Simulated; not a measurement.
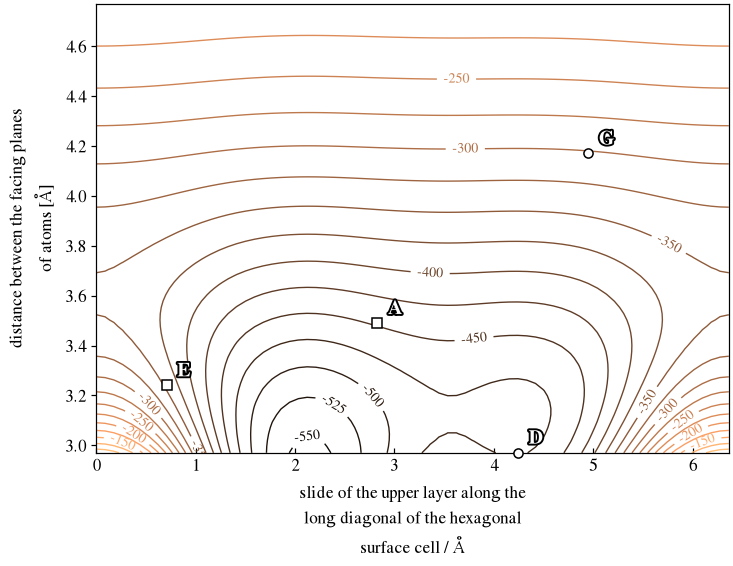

A bilayer with NbTe₂ on ZrSe₂ (1T type) (6 atoms in the cell). The upper layer of a bilayer is slid along a line and lifted, both layers rigid. The first coordinate is: slide of the upper layer along the long diagonal of the hexagonal surface cell, from Te6 above Se2; the second: distance between the facing planes of atoms. The grid has 9 × 6 points. Points are written as (first, second). Energies are in mJ/m², from the two layers apart. Computed with DFT PBE+D3(BJ), scalar-relativistic, plane waves, PAW. Settings: cutoff 420 eV, k-mesh 9×9×1, gaussian smearing 0.1 eV, no spin polarisation.

The picture shows contour lines labelled in mJ/m², lettered points. Between grid points the surface is interpolated.

Q: Is E the lowest point of the computed grid?

A: No. E lies 202 mJ/m² above the lowest grid point, which is at (2.12 Å, 2.97 Å).

Q: What kind of point is each of A, E, G: minimum, saddle, maximum or slope?

A: A: on a slope; E: on a slope; G: on a slope. (In these two coordinates alone; a stationary point may lie a little off the grid point.)

Q: Rank the lettered points by energy, lowest first.

A: D (−477 mJ/m²), A (−448 mJ/m²), E (−355 mJ/m²), G (−302 mJ/m²).

PAW datasets: the set soft_1.

Cost: the run behind this (6 atoms in its input) took 41 min of wall time on 2 threads of Arm Neoverse N1. Command: `dft run input.yaml --threads 2 --pin off --max-ram 6144MiB --backend cpu --events-out ev --progress --plain --runs-dir out`. The host was shared, and the program was a development build.
